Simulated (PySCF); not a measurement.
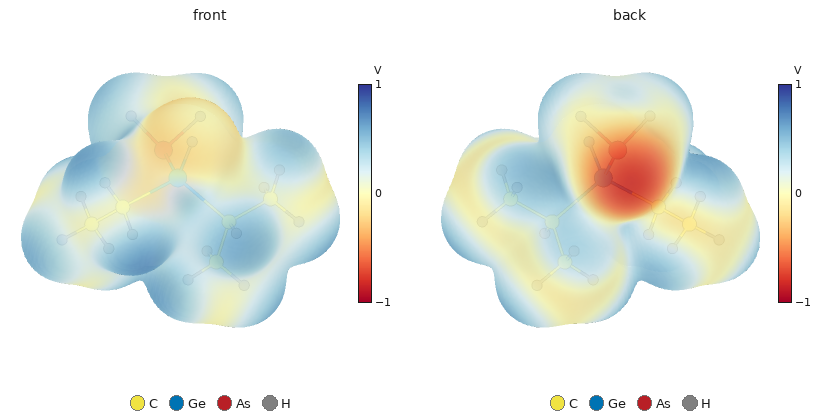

*C5H15AsGe. The molecular electrostatic potential painted on the density surface at 0.002 e/bohr³, seen from the front and from behind; the colour scale runs from red (negative) to blue (positive).*

Geometry: GFN2-xTB.

Theory: PBE0/6-31G*, SCF density, gas phase, non-relativistic in PySCF 2.14.0.

```xyz
22

C    -2.5331   -0.5254   -0.9248
C    -1.8205   -1.1001    0.2904
Ge   -0.3323    0.0938    0.9187
As   -0.7445    2.3787    0.2621
C     1.4336   -0.5035    0.1523
C     1.3759   -0.4847   -1.3677
C     2.5465    0.4038    0.6555
H    -2.9669    0.4480   -0.6858
H    -3.3367   -1.1810   -1.2585
H    -1.8379   -0.3901   -1.7527
H    -2.5351   -1.2365    1.1033
H    -1.4184   -2.0850    0.0521
H    -0.2145   -0.1187    2.4402
H     0.1162    2.8988    1.3733
H    -1.9356    2.4600    1.1686
H     1.6380   -1.5249    0.4846
H     2.3376   -0.7597   -1.8008
H     1.1197    0.5175   -1.7205
H     0.6256   -1.1837   -1.7345
H     2.5848    0.3953    1.7445
H     3.5168    0.0867    0.2737
H     2.3704    1.4302    0.3251
```

Q: Describe the electrostatic potential map.

A: The most negative region (about −0.8 V, or −18 kcal/mol for a unit charge) lies over As4, the most positive (about +0.6 V, or +14 kcal/mol for a unit charge) over H11, H12 and H19.

Q: What dipole moment does the calculation give?

A: Its dipole moment is 0.99 D.

Timing: the PBE0/6-31G* NMR shielding run behind this (22 atoms in its input) took 40 s on one thread of Arm Neoverse V2, with a peak memory of 1 GiB. The host was shared with other jobs, which can slow a run.
